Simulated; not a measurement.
# C10H10CuF6O5···H2O (cis-Cu(H2O)2(tfac)2) (doublet): what the fields show

```xyz
35

Cu    1.0824    0.1971    0.4368
O     0.2195   -1.3735    3.1392
H     0.5974   -1.9454    2.4314
H    -0.5045   -0.9222    2.6325
O     1.9391    0.3738    2.2951
H     1.3215   -0.2536    2.8248
H     1.6976    1.2805    2.5684
O    -0.9643    0.1855    1.2652
C    -1.7977    1.0992    0.9817
C    -3.2497    0.8469    1.3274
C    -1.4405    2.3477    0.3860
C    -0.1259    2.7781    0.1711
C     0.0972    4.2169   -0.3508
F     0.8140    4.9258    0.5483
F    -1.0591    4.8824   -0.5716
F     0.7863    4.1896   -1.5067
O     0.9780    2.1673    0.3699
H    -3.3468    0.7308    2.4272
H    -3.5695   -0.1153    0.8780
H    -3.9253    1.6545    0.9915
H    -2.2425    3.0555    0.1465
O     1.2666   -1.7679    0.5873
C     1.1539   -2.6046   -0.3778
C     1.2627   -4.0603    0.0094
C     0.9333   -2.2566   -1.7313
C     0.7786   -0.9331   -2.1799
C     0.5037   -0.6894   -3.6829
F    -0.7077   -0.1165   -3.8371
F     0.5176   -1.8333   -4.4049
F     1.4316    0.1387   -4.1971
O     0.8198    0.1424   -1.5098
H     0.4353   -4.3173    0.7036
H     2.2091   -4.2254    0.5632
H     1.2220   -4.7369   -0.8627
H     0.8663   -3.0615   -2.4720
```

Geometry: PBE-D4/def2-SVP.

Computed with UKS PBE0-D4/def2-TZVP.

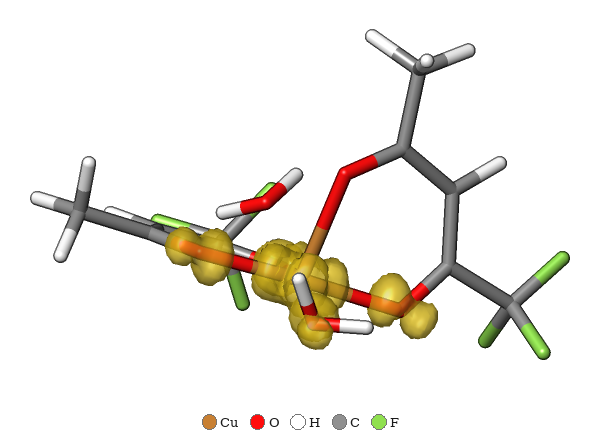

Figure 1. Isosurfaces of the spin density at +0.03 (yellow) and −0.03 e/Å³ (cyan), seen from one side.

**Which atoms carry the spin?**

The unpaired spin (1 electron) lies mostly on Cu1 (about 0.7), in electrons by Hirshfeld's partition. Only one sign reaches the isovalue.

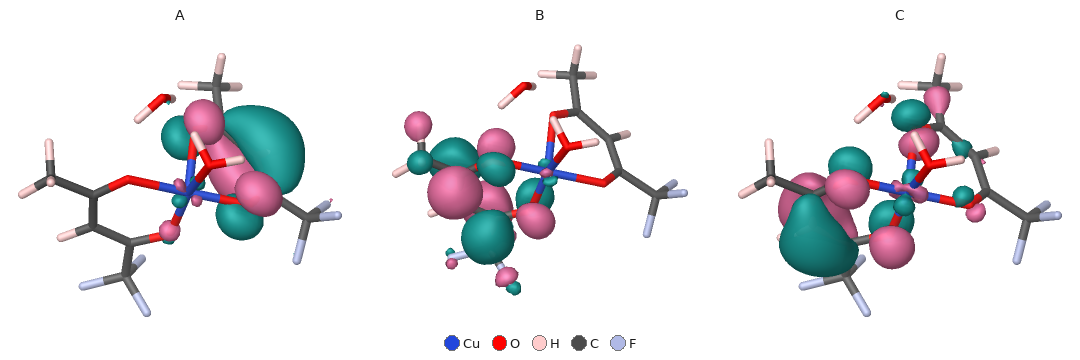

Figure 2. Three frontier orbitals at ±0.1 Å⁻³ᐟ² (teal and pink are the two phases), in no order.

**Order the three orbitals by energy and name them. All are α orbitals.**

C is the HOMO−1 (α) (−7.59 eV). It lies mainly on C25 (about 30 %), O31 (about 15 %), O22 (about 10 %), C26 (about 10 %), C23 (about 10 %) and O8 (about 5 %). A is the HOMO (α) (−7.23 eV). By Hirshfeld shares it lies mainly on C11 (about 35 %), O17 (about 20 %), O8 (about 15 %), C12 (about 10 %) and C9 (about 10 %). B is the LUMO (α) (−2.41 eV). Its weight (Hirshfeld) is mainly on C26 (about 25 %), C23 (about 25 %), O31 (about 15 %), O22 (about 10 %) and C25 (about 10 %).

**What is the gap between the highest occupied and lowest empty α orbitals?**

4.82 eV between the orbital energies.

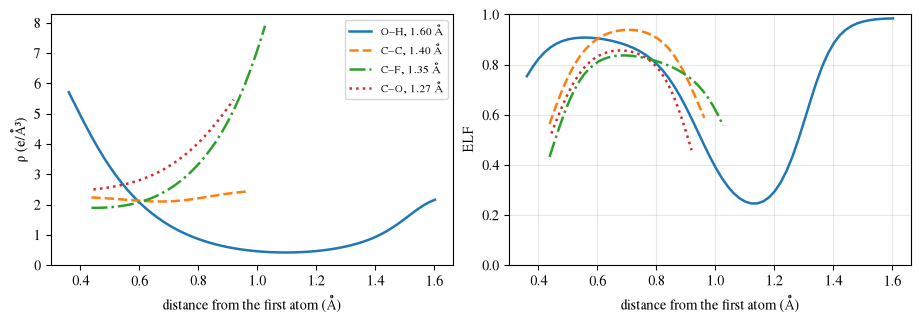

Figure 3. Total electron density and ELF along straight lines between neighbouring atoms. The curves leave out the atomic cores.

**What can be read from the curves?**

O2···H6 (1.60 Å): the density falls to about 0.42 e/Å³ on the way; the ELF dips to about 0.25 between them; a closed-shell contact with the geometry of a hydrogen bond.
C–C (1.40 Å): the density is about 2.1 e/Å³ at the midpoint; the ELF peaks at about 0.95 between the atoms: localised, covalent bonding.
C–F (1.35 Å): the density is about 2.4 e/Å³ at the midpoint, with its minimum of 1.9 e/Å³ about 0.5 Å from C; the ELF peaks at about 0.85 between the atoms; a polar covalent bond.
C–O (1.27 Å): ρ is about 2.9 e/Å³ halfway; the ELF peaks at about 0.85 between the atoms: a short, strongly polar bond.

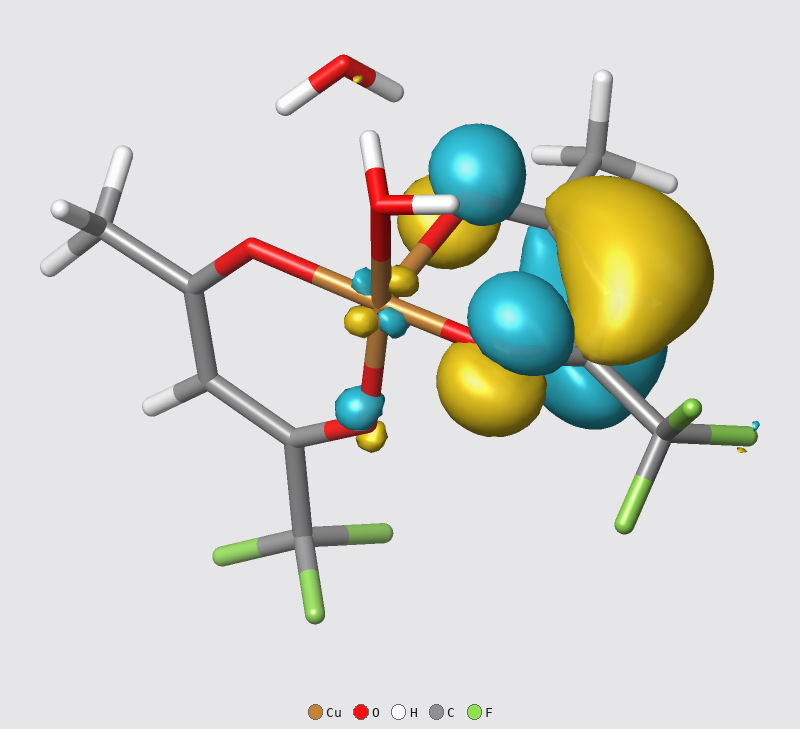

Figure 4. The HOMO (α) at ±0.1 Å⁻³ᐟ² (yellow and cyan are the two phases), seen at a tilt.

**What is the character of this orbital?**

Its weight (Hirshfeld) is mainly on C11 (about 35 %), O17 (about 20 %), O8 (about 15 %), C12 (about 10 %) and C9 (about 10 %). Its energy is −7.23 eV.

The PBE0-D4/def2-TZVP single point behind this (35 atoms in its input) took 20 s (wall time) on one NVIDIA H100 GPU, with 2 threads of AMD EPYC 7R13. Command: `dft run in.yaml --threads 2 --pin off --events-out ev --progress --plain --max-ram 32768MiB --backend cuda --devices 0, --max-vram 18GiB`. The host and GPU were shared, and the program was a development build.
